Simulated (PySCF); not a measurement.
**NMR shielding calculation of C$_{4}$H$_{7}$FO$_{2}$S**

The run: NMR shielding calculation of C$_{4}$H$_{7}$FO$_{2}$S. Method and program: GIAO PBE0/pcSseg-1 NMR shielding, non-relativistic, gas phase (PySCF 2.14.0).

The geometry comes from this level: GFN2-xTB. Figures and captions count atoms from 1; the log counts them from 0 in places.

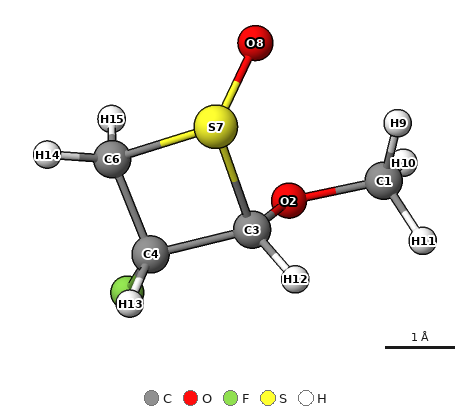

The structure (ball-and-stick view, seen at a tilt; atoms are numbered from 1 in the order of the input).

### Input
```
{"job": {"kind": "nmr", "xc": "PBE0", "basis": "pcSseg-1"}, "charge": 0, "multiplicity": 1}
C      2.144544     0.412868    -0.747202
O      0.905853    -0.265231    -0.790978
C      0.233104    -0.305187     0.402194
C     -1.065387    -1.111632     0.300540
F     -1.006527    -2.183198    -0.548088
C     -1.959396     0.023265    -0.165786
S     -0.838016     1.280677     0.639590
O     -0.443685     2.284131    -0.338494
H      2.007405     1.471468    -0.514409
H      2.575416     0.309609    -1.740211
H      2.811008    -0.043705    -0.006453
H      0.880355    -0.530542     1.258756
H     -1.359876    -1.505701     1.280095
H     -2.987545     0.017167     0.180511
H     -1.901666     0.154002    -1.243288
```

The first line tells a small driver script what to run in PySCF; the rest is the geometry in Å.

Machine: 1 CPU thread, shared host.

Launch command:
```bash
OMP_NUM_THREADS=1 python <driver script> task.json out
```

### Output
```
coarse grid: 13568 points
cycle   1  E = -804.0972788756  dE =  1.498e+00  |g| = 1.071e+00  |ddm| = 3.644e+00
cycle   2  E = -802.9208216792  dE =  1.176e+00  |g| = 2.609e+00  |ddm| = 3.760e+00
cycle   3  E = -804.2806839447  dE = -1.360e+00  |g| = 3.690e-01  |ddm| = 3.216e+00
cycle   4  E = -804.3033914715  dE = -2.271e-02  |g| = 1.852e-01  |ddm| = 5.343e-01
cycle   5  E = -804.3096772023  dE = -6.286e-03  |g| = 3.279e-02  |ddm| = 1.855e-01
cycle   6  E = -804.3098693270  dE = -1.921e-04  |g| = 1.282e-02  |ddm| = 3.552e-02
cycle   7  E = -804.3098972194  dE = -2.789e-05  |g| = 2.582e-03  |ddm| = 1.046e-02
cycle   8  E = -804.3098985686  dE = -1.349e-06  |g| = 6.438e-04  |ddm| = 3.391e-03
final grid: 128208 points
cycle   9  E = -804.3889977525  dE = -3.139e-05  |g| = 1.399e-02  |ddm| = 3.203e-02
cycle  10  E = -804.3889182713  dE =  7.948e-05  |g| = 2.424e-02  |ddm| = 3.193e-02
cycle  11  E = -804.3890347018  dE = -1.164e-04  |g| = 3.884e-03  |ddm| = 2.345e-02
cycle  12  E = -804.3890375666  dE = -2.865e-06  |g| = 4.114e-04  |ddm| = 3.241e-03
cycle  13  E = -804.3890375901  dE = -2.347e-08  |g| = 1.963e-04  |ddm| = 5.032e-04
cycle  14  E = -804.3890375977  dE = -7.591e-09  |g| = 4.548e-05  |ddm| = 2.303e-04
cycle  15  E = -804.3890375982  dE = -4.923e-10  |g| = 1.684e-05  |ddm| = 8.032e-05
```

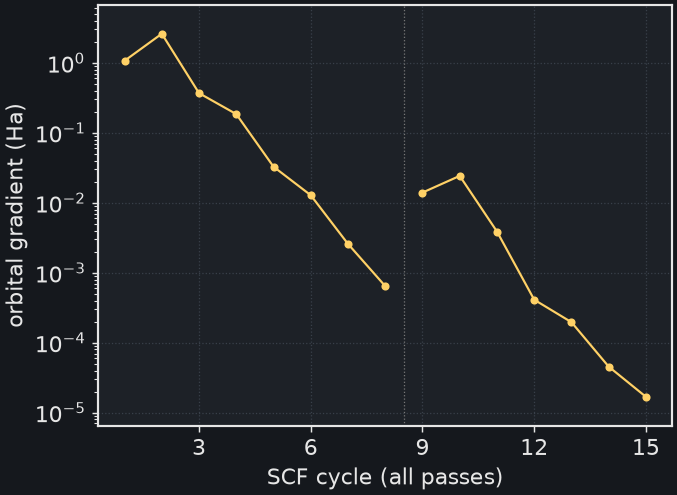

Convergence of the self-consistent field: orbital gradient against the SCF cycle. The dotted line marks the change from a coarse to the final integration grid. The first 8 cycles use a coarse grid, the final grid takes over at cycle 9, and the field converges after 15 cycles in all.

```
converged SCF energy = -804.3890375982

GIAO shielding tensors (ppm)
atom      isotropic    diamagn.    paramagn.     s11        s22        s33       span
  0 C      125.308     244.817    -119.509     92.003    100.978    182.944     90.941
  1 O      295.974     395.994    -100.020    253.802    313.360    320.761     66.959
  2 C       87.119     252.622    -165.503     66.201     95.848     99.307     33.107
  3 C      105.707     241.600    -135.893     76.974     85.539    154.609     77.634
  4 F      378.935     470.641     -91.706    312.248    383.470    441.088    128.840
  5 C      123.421     257.588    -134.167     83.416    117.042    169.804     86.388
  6 S      194.911    1051.979    -857.069    -34.499    104.203    515.028    549.528
  7 O      289.108     396.080    -106.972     60.078    282.016    525.230    465.153
  8 H       27.357      29.548      -2.191     21.074     27.563     33.435     12.361
  9 H       27.523      28.413      -0.889     23.809     24.726     34.036     10.227
 10 H       28.275      29.026      -0.751     24.518     26.001     34.306      9.789
 11 H       27.120      32.338      -5.218     24.835     26.321     30.205      5.370
 12 H       26.992      29.539      -2.547     23.303     27.468     30.206      6.903
 13 H       27.884      29.334      -1.450     25.458     26.429     31.765      6.308
 14 H       28.120      30.760      -2.640     25.884     27.197     31.279      5.394
```

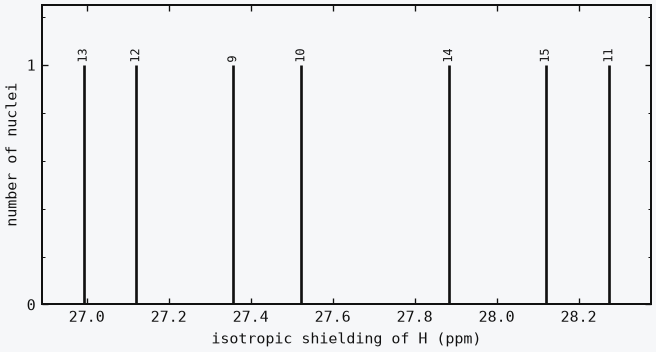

Isotropic shieldings of the hydrogen nuclei in this fixed geometry, labelled by atom number; shielding grows to the right, so chemical shift grows to the left. The least shielded is H13 (27.0 ppm), the most shielded H11 (28.3 ppm).

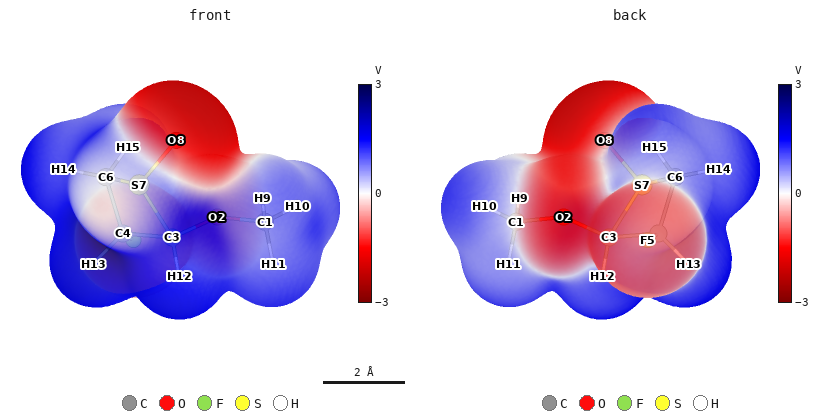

The molecular electrostatic potential painted on the density surface at 0.004 e/bohr³, seen at a tilt and from behind; the colour scale runs from red (negative) to blue (positive).

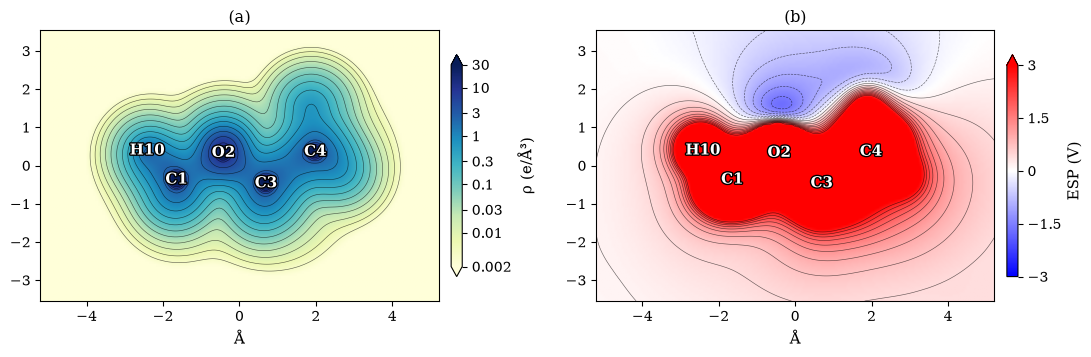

(a) electron density; (b) molecular electrostatic potential on the plane of atoms O2, C1 and H10. C–O (1.37 Å): ρ is about 2.3 e/Å³ halfway, with its minimum of 2 e/Å³ about 0.5 Å from C. C–C (1.53 Å): ρ at the midpoint is about 1.7 e/Å³. C–H (1.09 Å): ρ at the midpoint is about 2.1 e/Å³. C–O (1.41 Å): ρ at the midpoint is about 2 e/Å³, with its minimum of 1.7 e/Å³ about 0.5 Å from C.

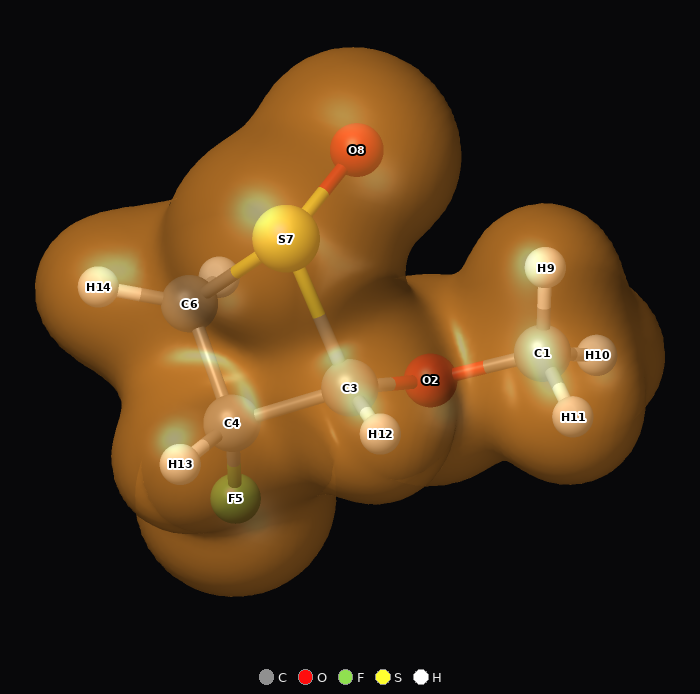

Isosurface of the total electron density at 0.1 e/Å³ (orange), seen face on. At this value the surface is in one piece. On the grid the lowest density along these lines, outside the cores, is 1.7 e/Å³ (C–F, 1.37 Å), 2 e/Å³ (C–O, 1.37 Å), 1.9 e/Å³ (S–O, 1.46 Å) and 1.7 e/Å³ (C–C, 1.52 Å).

### Results in brief

| quantity | value |
| --- | --- |
| outcome | converged |
| total energy | −804.389038 hartree |
| HOMO | −6.68 eV |
| LUMO | 0.20 eV |
| dipole moment | 2.88 D |
| isotropic shielding, C | 87.1 to 125.3 ppm |
| isotropic shielding, O | 289.1 to 296.0 ppm |
| isotropic shielding, F | 378.9 ppm |
| isotropic shielding, S | 194.9 ppm |
| isotropic shielding, H | 27.0 to 28.3 ppm |
| wall time | 48 s |
| peak memory | 0.81 GiB |

Hardware used: one thread of Arm Neoverse N1. The machine was shared with other jobs.
